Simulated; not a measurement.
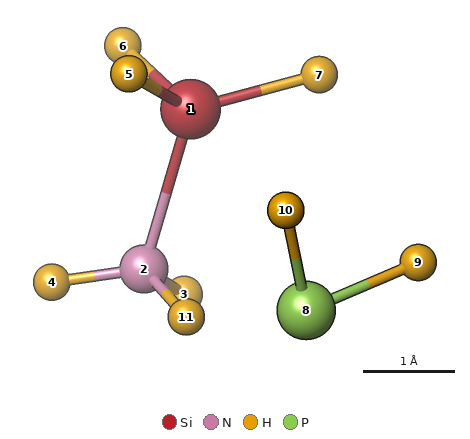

*The structure as given in the input (ball-and-stick view, seen at a tilt; atoms are numbered from 1 in the order of the input).*

## SiPNH$_{8}$: molecular dynamics (part 1 of 5)

System: SiPNH$_{8}$.
Method: RKS revPBE/6-31G*.

It belongs to a series of runs on one base structure; here: dynamics from the highest image of the converged band. Figures and captions count atoms from 1; the log counts them from 0 in places.

Input
```yaml
crystal:
  periodic: [false, false, false]
  atoms:
    - { symbol: Si, position_ang: [0.077264, -0.005398, 0.096691] }
    - { symbol: "N", position_ang: [0.112796, -0.086333, 2.028659] }
    - { symbol: H, position_ang: [-0.814163, -0.27923, 2.442188] }
    - { symbol: H, position_ang: [0.507026, 0.752291, 2.491458] }
    - { symbol: H, position_ang: [1.417542, 0.307758, -0.469089] }
    - { symbol: H, position_ang: [-0.703337, 1.294638, 0.05518] }
    - { symbol: H, position_ang: [-0.782055, -0.998109, -0.606496] }
    - { symbol: P, position_ang: [1.592952, -2.639973, 1.092129] }
    - { symbol: H, position_ang: [0.515679, -3.311612, 0.413227] }
    - { symbol: H, position_ang: [2.272528, -2.298301, -0.128467] }
    - { symbol: H, position_ang: [0.748668, -0.986933, 2.087518] }
basis:
  gaussian: { orbitals: "6-31G*" }
hamiltonian:
  xc: revpbe
md:
  timestep: 0.5
  n_steps: 200
  ensemble: nve
  temperature: 300.0
  initial_velocities: maxwell_boltzmann
  seed: 4631
```

Hardware: 1 thread of Arm Neoverse V1, 24 GiB of memory available, shared host.

Launched with:
```bash
dft run input.yaml --threads 1 --pin off --max-ram 2048MiB --backend cpu --events-out ev --progress --plain --runs-dir out
```

Log
```
Engine: dft, aarch64-unknown-linux-gnu
Functional definition: revPBE
  parameter kappa = 1.245
  parameter beta = 0.06672455060314922
  exchange = pbe_x(kappa = kappa, mu = beta*pi^2/3)
  correlation = pbe_c(beta = beta)
964 factors; their error is unknown
mean field evaluation 1: about -18774.9981 eV, gradient 4.7e1 eV
mean field evaluation 2: about -18767.2063 eV, gradient 7.2e1 eV
mean field evaluation 4: about -18780.0094 eV, gradient 2.7e0 eV
mean field evaluation 8: about -18779.9796 eV, gradient 1.6e-1 eV
mean field evaluation 16: about -18779.9797 eV, gradient 5.0e-6 eV
mean field -18779.97965822 eV, -690.1515229122 hartree, gradient 5.1e-6 eV, S^2 0.000000; 0 other end points of the search recorded, 0 dependent functions left out
the calculation of the forces begins
reference -18779.97970390 eV, -690.1515245909 hartree; 22, 22 occupied and 47, 47 virtual orbitals, 964 factors
md step     0: t =     0.00 fs  T =   300.0 K  F+E_penalty+E_count = -18779.97965822 eV  E_kin = 0.349002 eV  conserved = -18779.63065622 eV  (27 SCF iters)
these checks for a lower state are left out or cut short: starts, cluster_reference, orbital_swaps, neighbouring_geometries, increment
964 factors; their error is unknown
mean field -18779.97332201 eV, -690.1512900609 hartree, gradient 1.7e-5 eV, S^2 0.000000; 0 other end points of the search recorded, 0 dependent functions left out
the calculation of the forces begins
reference -18779.97336767 eV, -690.1512917386 hartree; 22, 22 occupied and 47, 47 virtual orbitals, 964 factors
md step     1: t =     0.50 fs  T =   294.6 K  F+E_penalty+E_count = -18779.97332201 eV  E_kin = 0.342754 eV  conserved = -18779.63056780 eV  (28 SCF iters)
[... from here on the SCF iterations and repeated set-up lines of each step are left out, up to the last step ...]
md step     2: t =     1.00 fs  T =   279.7 K  F+E_penalty+E_count = -18779.95576463 eV  E_kin = 0.325426 eV  conserved = -18779.63033864 eV  (29 SCF iters)
md step     3: t =     1.50 fs  T =   258.4 K  F+E_penalty+E_count = -18779.93060045 eV  E_kin = 0.300563 eV  conserved = -18779.63003730 eV  (30 SCF iters)
md step     4: t =     2.00 fs  T =   234.6 K  F+E_penalty+E_count = -18779.90261639 eV  E_kin = 0.272881 eV  conserved = -18779.62973518 eV  (30 SCF iters)
md step     5: t =     2.50 fs  T =   212.4 K  F+E_penalty+E_count = -18779.87661536 eV  E_kin = 0.247118 eV  conserved = -18779.62949721 eV  (30 SCF iters)
md step     6: t =     3.00 fs  T =   195.1 K  F+E_penalty+E_count = -18779.85638024 eV  E_kin = 0.227010 eV  conserved = -18779.62937055 eV  (30 SCF iters)
md step     7: t =     3.50 fs  T =   184.4 K  F+E_penalty+E_count = -18779.84392241 eV  E_kin = 0.214545 eV  conserved = -18779.62937717 eV  (29 SCF iters)
md step     8: t =     4.00 fs  T =   180.2 K  F+E_penalty+E_count = -18779.83914485 eV  E_kin = 0.209638 eV  conserved = -18779.62950650 eV  (30 SCF iters)
md step     9: t =     4.50 fs  T =   180.8 K  F+E_penalty+E_count = -18779.84002248 eV  E_kin = 0.210308 eV  conserved = -18779.62971458 eV  (29 SCF iters)
md step    10: t =     5.00 fs  T =   183.4 K  F+E_penalty+E_count = -18779.84330805 eV  E_kin = 0.213376 eV  conserved = -18779.62993221 eV  (29 SCF iters)
md step    11: t =     5.50 fs  T =   185.3 K  F+E_penalty+E_count = -18779.84562032 eV  E_kin = 0.215536 eV  conserved = -18779.63008453 eV  (29 SCF iters)
md step    12: t =     6.00 fs  T =   184.4 K  F+E_penalty+E_count = -18779.84459222 eV  E_kin = 0.214470 eV  conserved = -18779.63012240 eV  (29 SCF iters)
md step    13: t =     6.50 fs  T =   180.1 K  F+E_penalty+E_count = -18779.83961306 eV  E_kin = 0.209563 eV  conserved = -18779.63004957 eV  (29 SCF iters)
md step    14: t =     7.00 fs  T =   173.5 K  F+E_penalty+E_count = -18779.83175690 eV  E_kin = 0.201829 eV  conserved = -18779.62992761 eV  (29 SCF iters)
md step    15: t =     7.50 fs  T =   165.9 K  F+E_penalty+E_count = -18779.82284688 eV  E_kin = 0.193005 eV  conserved = -18779.62984170 eV  (30 SCF iters)
md step    16: t =     8.00 fs  T =   158.5 K  F+E_penalty+E_count = -18779.81418130 eV  E_kin = 0.184339 eV  conserved = -18779.62984244 eV  (30 SCF iters)
md step    17: t =     8.50 fs  T =   151.2 K  F+E_penalty+E_count = -18779.80578423 eV  E_kin = 0.175876 eV  conserved = -18779.62990810 eV  (30 SCF iters)
md step    18: t =     9.00 fs  T =   143.3 K  F+E_penalty+E_count = -18779.79671830 eV  E_kin = 0.166754 eV  conserved = -18779.62996388 eV  (27 SCF iters)
md step    19: t =     9.50 fs  T =   134.3 K  F+E_penalty+E_count = -18779.78617786 eV  E_kin = 0.156236 eV  conserved = -18779.62994181 eV  (29 SCF iters)
md step    20: t =    10.00 fs  T =   124.4 K  F+E_penalty+E_count = -18779.77450455 eV  E_kin = 0.144677 eV  conserved = -18779.62982726 eV  (29 SCF iters)
md step    21: t =    10.50 fs  T =   115.0 K  F+E_penalty+E_count = -18779.76342708 eV  E_kin = 0.133765 eV  conserved = -18779.62966216 eV  (29 SCF iters)
md step    22: t =    11.00 fs  T =   108.3 K  F+E_penalty+E_count = -18779.75545219 eV  E_kin = 0.125938 eV  conserved = -18779.62951425 eV  (29 SCF iters)
md step    23: t =    11.50 fs  T =   106.1 K  F+E_penalty+E_count = -18779.75284573 eV  E_kin = 0.123405 eV  conserved = -18779.62944030 eV  (29 SCF iters)
md step    24: t =    12.00 fs  T =   109.4 K  F+E_penalty+E_count = -18779.75674517 eV  E_kin = 0.127278 eV  conserved = -18779.62946727 eV  (29 SCF iters)
md step    25: t =    12.50 fs  T =   117.9 K  F+E_penalty+E_count = -18779.76672012 eV  E_kin = 0.137130 eV  conserved = -18779.62959021 eV  (29 SCF iters)
md step    26: t =    13.00 fs  T =   129.8 K  F+E_penalty+E_count = -18779.78082454 eV  E_kin = 0.151042 eV  conserved = -18779.62978278 eV  (29 SCF iters)
md step    27: t =    13.50 fs  T =   142.7 K  F+E_penalty+E_count = -18779.79600939 eV  E_kin = 0.166004 eV  conserved = -18779.63000579 eV  (29 SCF iters)
md step    28: t =    14.00 fs  T =   153.5 K  F+E_penalty+E_count = -18779.80875228 eV  E_kin = 0.178539 eV  conserved = -18779.63021348 eV  (30 SCF iters)
md step    29: t =    14.50 fs  T =   159.4 K  F+E_penalty+E_count = -18779.81580594 eV  E_kin = 0.185450 eV  conserved = -18779.63035607 eV  (30 SCF iters)
md step    30: t =    15.00 fs  T =   158.7 K  F+E_penalty+E_count = -18779.81500403 eV  E_kin = 0.184618 eV  conserved = -18779.63038553 eV  (30 SCF iters)
md step    31: t =    15.50 fs  T =   151.1 K  F+E_penalty+E_count = -18779.80600970 eV  E_kin = 0.175738 eV  conserved = -18779.63027126 eV  (30 SCF iters)
md step    32: t =    16.00 fs  T =   138.2 K  F+E_penalty+E_count = -18779.79076025 eV  E_kin = 0.160738 eV  conserved = -18779.63002191 eV  (30 SCF iters)
md step    33: t =    16.50 fs  T =   123.4 K  F+E_penalty+E_count = -18779.77326981 eV  E_kin = 0.143566 eV  conserved = -18779.62970349 eV  (30 SCF iters)
md step    34: t =    17.00 fs  T =   111.0 K  F+E_penalty+E_count = -18779.75856161 eV  E_kin = 0.129134 eV  conserved = -18779.62942779 eV  (31 SCF iters)
md step    35: t =    17.50 fs  T =   104.6 K  F+E_penalty+E_count = -18779.75093904 eV  E_kin = 0.121636 eV  conserved = -18779.62930322 eV  (31 SCF iters)
md step    36: t =    18.00 fs  T =   105.7 K  F+E_penalty+E_count = -18779.75234219 eV  E_kin = 0.122968 eV  conserved = -18779.62937375 eV  (30 SCF iters)
md step    37: t =    18.50 fs  T =   113.5 K  F+E_penalty+E_count = -18779.76168653 eV  E_kin = 0.132093 eV  conserved = -18779.62959329 eV  (27 SCF iters)
md step    38: t =    19.00 fs  T =   125.2 K  F+E_penalty+E_count = -18779.77555314 eV  E_kin = 0.145695 eV  conserved = -18779.62985797 eV  (30 SCF iters)
md step    39: t =    19.50 fs  T =   137.3 K  F+E_penalty+E_count = -18779.78976178 eV  E_kin = 0.159693 eV  conserved = -18779.63006840 eV  (30 SCF iters)
md step    40: t =    20.00 fs  T =   146.8 K  F+E_penalty+E_count = -18779.80091170 eV  E_kin = 0.170739 eV  conserved = -18779.63017310 eV  (30 SCF iters)
md step    41: t =    20.50 fs  T =   152.2 K  F+E_penalty+E_count = -18779.80721081 eV  E_kin = 0.177036 eV  conserved = -18779.63017525 eV  (30 SCF iters)
md step    42: t =    21.00 fs  T =   153.3 K  F+E_penalty+E_count = -18779.80847325 eV  E_kin = 0.178362 eV  conserved = -18779.63011089 eV  (30 SCF iters)
md step    43: t =    21.50 fs  T =   150.9 K  F+E_penalty+E_count = -18779.80559504 eV  E_kin = 0.175573 eV  conserved = -18779.63002167 eV  (30 SCF iters)
md step    44: t =    22.00 fs  T =   146.1 K  F+E_penalty+E_count = -18779.79991558 eV  E_kin = 0.169979 eV  conserved = -18779.62993705 eV  (30 SCF iters)
md step    45: t =    22.50 fs  T =   140.0 K  F+E_penalty+E_count = -18779.79273679 eV  E_kin = 0.162865 eV  conserved = -18779.62987215 eV  (30 SCF iters)
md step    46: t =    23.00 fs  T =   133.4 K  F+E_penalty+E_count = -18779.78506734 eV  E_kin = 0.155236 eV  conserved = -18779.62983130 eV  (29 SCF iters)
md step    47: t =    23.50 fs  T =   127.0 K  F+E_penalty+E_count = -18779.77754417 eV  E_kin = 0.147732 eV  conserved = -18779.62981244 eV  (31 SCF iters)
md step    48: t =    24.00 fs  T =   120.9 K  F+E_penalty+E_count = -18779.77047082 eV  E_kin = 0.140664 eV  conserved = -18779.62980730 eV  (30 SCF iters)
md step    49: t =    24.50 fs  T =   115.3 K  F+E_penalty+E_count = -18779.76396814 eV  E_kin = 0.134170 eV  conserved = -18779.62979801 eV  (30 SCF iters)
md step    50: t =    25.00 fs  T =   110.5 K  F+E_penalty+E_count = -18779.75826046 eV  E_kin = 0.128500 eV  conserved = -18779.62976072 eV  (30 SCF iters)
md step    51: t =    25.50 fs  T =   106.9 K  F+E_penalty+E_count = -18779.75403242 eV  E_kin = 0.124353 eV  conserved = -18779.62967973 eV  (30 SCF iters)
md step    52: t =    26.00 fs  T =   105.8 K  F+E_penalty+E_count = -18779.75263357 eV  E_kin = 0.123065 eV  conserved = -18779.62956841 eV  (30 SCF iters)
md step    53: t =    26.50 fs  T =   108.6 K  F+E_penalty+E_count = -18779.75582767 eV  E_kin = 0.126348 eV  conserved = -18779.62947951 eV  (30 SCF iters)
md step    54: t =    27.00 fs  T =   116.5 K  F+E_penalty+E_count = -18779.76497018 eV  E_kin = 0.135487 eV  conserved = -18779.62948346 eV  (30 SCF iters)
md step    55: t =    27.50 fs  T =   129.2 K  F+E_penalty+E_count = -18779.77995503 eV  E_kin = 0.150335 eV  conserved = -18779.62962050 eV  (29 SCF iters)
md step    56: t =    28.00 fs  T =   145.1 K  F+E_penalty+E_count = -18779.79863860 eV  E_kin = 0.168777 eV  conserved = -18779.62986198 eV  (27 SCF iters)
md step    57: t =    28.50 fs  T =   160.9 K  F+E_penalty+E_count = -18779.81729433 eV  E_kin = 0.187176 eV  conserved = -18779.63011863 eV  (30 SCF iters)
md step    58: t =    29.00 fs  T =   173.4 K  F+E_penalty+E_count = -18779.83197327 eV  E_kin = 0.201684 eV  conserved = -18779.63028960 eV  (30 SCF iters)
md step    59: t =    29.50 fs  T =   180.3 K  F+E_penalty+E_count = -18779.84003175 eV  E_kin = 0.209714 eV  conserved = -18779.63031800 eV  (30 SCF iters)
md step    60: t =    30.00 fs  T =   181.2 K  F+E_penalty+E_count = -18779.84102418 eV  E_kin = 0.210815 eV  conserved = -18779.63020905 eV  (30 SCF iters)
md step    61: t =    30.50 fs  T =   177.6 K  F+E_penalty+E_count = -18779.83664304 eV  E_kin = 0.206627 eV  conserved = -18779.63001617 eV  (30 SCF iters)
md step    62: t =    31.00 fs  T =   172.0 K  F+E_penalty+E_count = -18779.82990501 eV  E_kin = 0.200094 eV  conserved = -18779.62981094 eV  (30 SCF iters)
md step    63: t =    31.50 fs  T =   167.1 K  F+E_penalty+E_count = -18779.82404002 eV  E_kin = 0.194384 eV  conserved = -18779.62965565 eV  (30 SCF iters)
md step    64: t =    32.00 fs  T =   165.0 K  F+E_penalty+E_count = -18779.82150854 eV  E_kin = 0.191921 eV  conserved = -18779.62958780 eV  (30 SCF iters)
md step    65: t =    32.50 fs  T =   166.6 K  F+E_penalty+E_count = -18779.82339929 eV  E_kin = 0.193783 eV  conserved = -18779.62961584 eV  (30 SCF iters)
md step    66: t =    33.00 fs  T =   171.5 K  F+E_penalty+E_count = -18779.82928690 eV  E_kin = 0.199565 eV  conserved = -18779.62972185 eV  (30 SCF iters)
md step    67: t =    33.50 fs  T =   178.5 K  F+E_penalty+E_count = -18779.83751212 eV  E_kin = 0.207644 eV  conserved = -18779.62986837 eV  (30 SCF iters)
md step    68: t =    34.00 fs  T =   185.5 K  F+E_penalty+E_count = -18779.84577774 eV  E_kin = 0.215772 eV  conserved = -18779.63000609 eV  (30 SCF iters)
md step    69: t =    34.50 fs  T =   190.7 K  F+E_penalty+E_count = -18779.85191886 eV  E_kin = 0.221832 eV  conserved = -18779.63008731 eV  (30 SCF iters)
md step    70: t =    35.00 fs  T =   193.0 K  F+E_penalty+E_count = -18779.85465709 eV  E_kin = 0.224579 eV  conserved = -18779.63007782 eV  (30 SCF iters)
md step    71: t =    35.50 fs  T =   192.7 K  F+E_penalty+E_count = -18779.85412162 eV  E_kin = 0.224148 eV  conserved = -18779.62997381 eV  (30 SCF iters)
md step    72: t =    36.00 fs  T =   190.9 K  F+E_penalty+E_count = -18779.85189267 eV  E_kin = 0.222080 eV  conserved = -18779.62981244 eV  (30 SCF iters)
md step    73: t =    36.50 fs  T =   189.8 K  F+E_penalty+E_count = -18779.85041695 eV  E_kin = 0.220752 eV  conserved = -18779.62966512 eV  (30 SCF iters)
md step    74: t =    37.00 fs  T =   191.1 K  F+E_penalty+E_count = -18779.85191429 eV  E_kin = 0.222309 eV  conserved = -18779.62960563 eV  (26 SCF iters)
md step    75: t =    37.50 fs  T =   195.6 K  F+E_penalty+E_count = -18779.85726631 eV  E_kin = 0.227600 eV  conserved = -18779.62966584 eV  (30 SCF iters)
md step    76: t =    38.00 fs  T =   202.6 K  F+E_penalty+E_count = -18779.86554448 eV  E_kin = 0.235733 eV  conserved = -18779.62981156 eV  (30 SCF iters)
md step    77: t =    38.50 fs  T =   210.2 K  F+E_penalty+E_count = -18779.87452290 eV  E_kin = 0.244560 eV  conserved = -18779.62996265 eV  (30 SCF iters)
md step    78: t =    39.00 fs  T =   216.5 K  F+E_penalty+E_count = -18779.88187605 eV  E_kin = 0.251832 eV  conserved = -18779.63004398 eV  (30 SCF iters)
md step    79: t =    39.50 fs  T =   220.3 K  F+E_penalty+E_count = -18779.88631664 eV  E_kin = 0.256290 eV  conserved = -18779.63002696 eV  (30 SCF iters)
md step    80: t =    40.00 fs  T =   221.9 K  F+E_penalty+E_count = -18779.88805149 eV  E_kin = 0.258116 eV  conserved = -18779.62993566 eV  (28 SCF iters)
md step    81: t =    40.50 fs  T =   222.3 K  F+E_penalty+E_count = -18779.88844478 eV  E_kin = 0.258622 eV  conserved = -18779.62982277 eV  (29 SCF iters)
md step    82: t =    41.00 fs  T =   223.1 K  F+E_penalty+E_count = -18779.88922949 eV  E_kin = 0.259491 eV  conserved = -18779.62973848 eV  (30 SCF iters)
md step    83: t =    41.50 fs  T =   225.2 K  F+E_penalty+E_count = -18779.89172900 eV  E_kin = 0.262017 eV  conserved = -18779.62971210 eV  (30 SCF iters)
md step    84: t =    42.00 fs  T =   229.2 K  F+E_penalty+E_count = -18779.89638537 eV  E_kin = 0.266636 eV  conserved = -18779.62974892 eV  (29 SCF iters)
md step    85: t =    42.50 fs  T =   234.5 K  F+E_penalty+E_count = -18779.90265689 eV  E_kin = 0.272820 eV  conserved = -18779.62983670 eV  (30 SCF iters)
md step    86: t =    43.00 fs  T =   240.0 K  F+E_penalty+E_count = -18779.90920198 eV  E_kin = 0.279249 eV  conserved = -18779.62995254 eV  (29 SCF iters)
md step    87: t =    43.50 fs  T =   244.3 K  F+E_penalty+E_count = -18779.91424788 eV  E_kin = 0.284182 eV  conserved = -18779.63006554 eV  (30 SCF iters)
md step    88: t =    44.00 fs  T =   245.8 K  F+E_penalty+E_count = -18779.91608452 eV  E_kin = 0.285944 eV  conserved = -18779.63014016 eV  (29 SCF iters)
md step    89: t =    44.50 fs  T =   243.7 K  F+E_penalty+E_count = -18779.91362953 eV  E_kin = 0.283487 eV  conserved = -18779.63014250 eV  (30 SCF iters)
md step    90: t =    45.00 fs  T =   238.0 K  F+E_penalty+E_count = -18779.90695610 eV  E_kin = 0.276905 eV  conserved = -18779.63005145 eV  (30 SCF iters)
md step    91: t =    45.50 fs  T =   230.1 K  F+E_penalty+E_count = -18779.89758814 eV  E_kin = 0.267711 eV  conserved = -18779.62987723 eV  (30 SCF iters)
md step    92: t =    46.00 fs  T =   222.3 K  F+E_penalty+E_count = -18779.88830977 eV  E_kin = 0.258639 eV  conserved = -18779.62967055 eV  (26 SCF iters)
md step    93: t =    46.50 fs  T =   217.3 K  F+E_penalty+E_count = -18779.88235964 eV  E_kin = 0.252848 eV  conserved = -18779.62951207 eV  (30 SCF iters)
md step    94: t =    47.00 fs  T =   217.2 K  F+E_penalty+E_count = -18779.88219456 eV  E_kin = 0.252719 eV  conserved = -18779.62947513 eV  (30 SCF iters)
md step    95: t =    47.50 fs  T =   222.5 K  F+E_penalty+E_count = -18779.88838769 eV  E_kin = 0.258807 eV  conserved = -18779.62958026 eV  (29 SCF iters)
md step    96: t =    48.00 fs  T =   231.7 K  F+E_penalty+E_count = -18779.89932932 eV  E_kin = 0.269552 eV  conserved = -18779.62977700 eV  (30 SCF iters)
md step    97: t =    48.50 fs  T =   242.4 K  F+E_penalty+E_count = -18779.91199102 eV  E_kin = 0.282019 eV  conserved = -18779.62997191 eV  (30 SCF iters)
md step    98: t =    49.00 fs  T =   252.1 K  F+E_penalty+E_count = -18779.92332809 eV  E_kin = 0.293242 eV  conserved = -18779.63008567 eV  (30 SCF iters)
md step    99: t =    49.50 fs  T =   259.1 K  F+E_penalty+E_count = -18779.93148752 eV  E_kin = 0.301394 eV  conserved = -18779.63009401 eV  (30 SCF iters)
md step   100: t =    50.00 fs  T =   263.2 K  F+E_penalty+E_count = -18779.93621681 eV  E_kin = 0.306192 eV  conserved = -18779.63002498 eV  (30 SCF iters)
md step   101: t =    50.50 fs  T =   265.2 K  F+E_penalty+E_count = -18779.93848461 eV  E_kin = 0.308559 eV  conserved = -18779.62992552 eV  (30 SCF iters)
md step   102: t =    51.00 fs  T =   266.4 K  F+E_penalty+E_count = -18779.93978019 eV  E_kin = 0.309948 eV  conserved = -18779.62983189 eV  (30 SCF iters)
md step   103: t =    51.50 fs  T =   268.0 K  F+E_penalty+E_count = -18779.94154941 eV  E_kin = 0.311790 eV  conserved = -18779.62975916 eV  (30 SCF iters)
md step   104: t =    52.00 fs  T =   271.0 K  F+E_penalty+E_count = -18779.94492845 eV  E_kin = 0.315217 eV  conserved = -18779.62971111 eV  (30 SCF iters)
md step   105: t =    52.50 fs  T =   275.9 K  F+E_penalty+E_count = -18779.95065975 eV  E_kin = 0.320969 eV  conserved = -18779.62969093 eV  (29 SCF iters)
md step   106: t =    53.00 fs  T =   283.1 K  F+E_penalty+E_count = -18779.95903905 eV  E_kin = 0.329336 eV  conserved = -18779.62970286 eV  (30 SCF iters)
md step   107: t =    53.50 fs  T =   292.4 K  F+E_penalty+E_count = -18779.96986140 eV  E_kin = 0.340115 eV  conserved = -18779.62974635 eV  (30 SCF iters)
md step   108: t =    54.00 fs  T =   303.1 K  F+E_penalty+E_count = -18779.98244851 eV  E_kin = 0.352639 eV  conserved = -18779.62980927 eV  (30 SCF iters)
md step   109: t =    54.50 fs  T =   314.6 K  F+E_penalty+E_count = -18779.99585058 eV  E_kin = 0.365983 eV  conserved = -18779.62986771 eV  (30 SCF iters)
md step   110: t =    55.00 fs  T =   326.1 K  F+E_penalty+E_count = -18780.00921673 eV  E_kin = 0.379321 eV  conserved = -18779.62989538 eV  (28 SCF iters)
md step   111: t =    55.50 fs  T =   337.2 K  F+E_penalty+E_count = -18780.02218359 eV  E_kin = 0.392303 eV  conserved = -18779.62988020 eV  (28 SCF iters)
```

Cost: the revPBE/6-31G* dynamics run behind this (11 atoms in its input) took 8.1 min of wall time on one thread of Arm Neoverse V1. The machine was shared, and the program was a development build.
